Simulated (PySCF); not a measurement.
```xyz
10
charge 0, multiplicity 1
C    -1.0521    0.6402    0.0188
C    -0.0140   -0.4250   -0.3316
C     1.3153   -0.1487    0.2770
Se    2.8477   -0.0261   -0.5647
H    -1.1844    0.7340    1.1079
H    -2.0290    0.3864   -0.4180
H    -0.7510    1.6244   -0.3705
H     0.0914   -0.5371   -1.4210
H    -0.3560   -1.4016    0.0637
H     1.3027   -0.0010    1.3690
```

Describe the molecule in this file.

It has 10 atoms: 3 carbon, 6 hydrogen and 1 selenium (C3H6Se). Its SMILES string is `CCC=[Se]`. It has no ring. The point group is C1. Coordination: 2 C tetrahedral; 1 C trigonal planar.

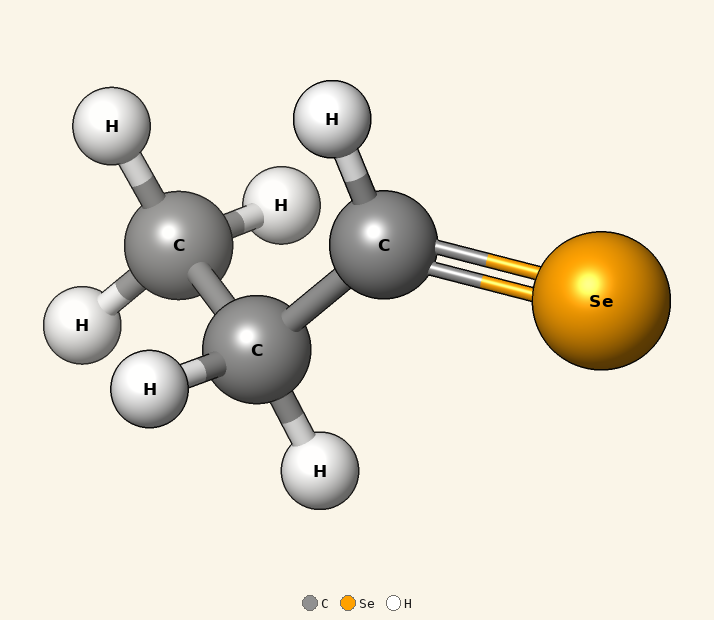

Figure drawn from computed geometries.

The run behind this (10 atoms in its input) took 7 min of wall time on one thread of Arm Neoverse V2, with a peak memory of 2.9 GiB. The host was shared with other jobs, which can slow a run.
